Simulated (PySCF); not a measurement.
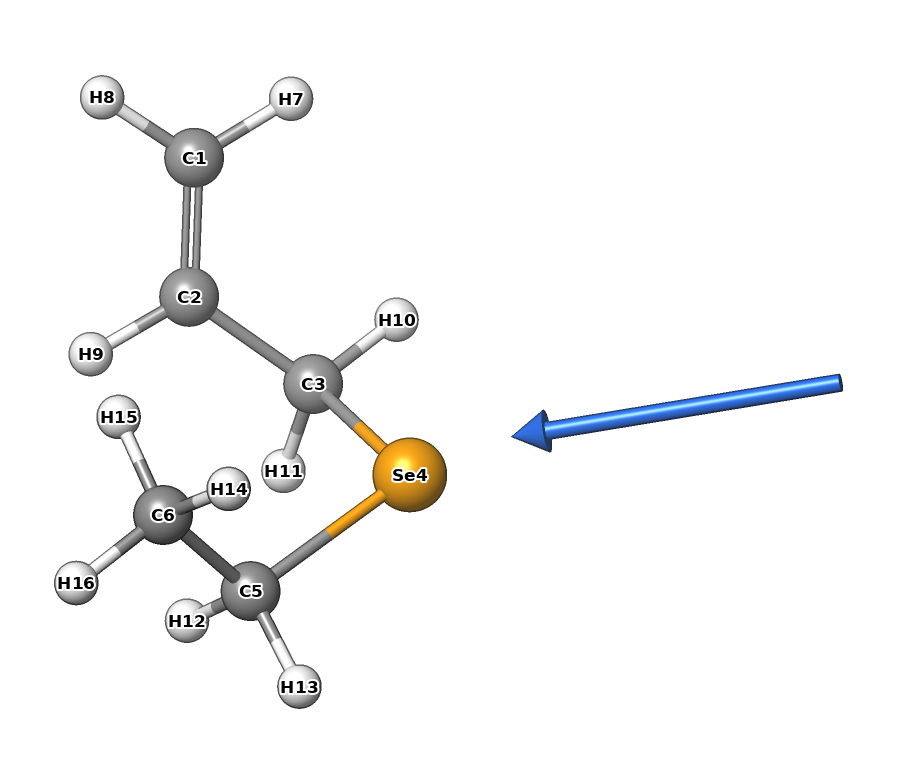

The arrow beside the molecule shows the direction of the dipole moment, from the negative to the positive end (its length means nothing). The geometry was computed by an optimisation with GFN2-xTB. No frequency run is at hand to confirm it as a minimum. Method: ωB97X-D/def2-SVPD, gas phase (PySCF 2.14.0).

Q: Estimate the dipole moment.

A: 1.58 D; it points from the side of Se4 to the side of H9, H16 (the outermost atoms at the two ends).

The geometry is semi-empirical. Around Se such bond lengths and angles can be off by a tenth of an ångström or more and by several degrees, and values that hang on the shape move with them.

The TDDFT wB97X-D/def2-SVPD run behind this (16 atoms in its input) took 88 s on one thread (processor not recorded).
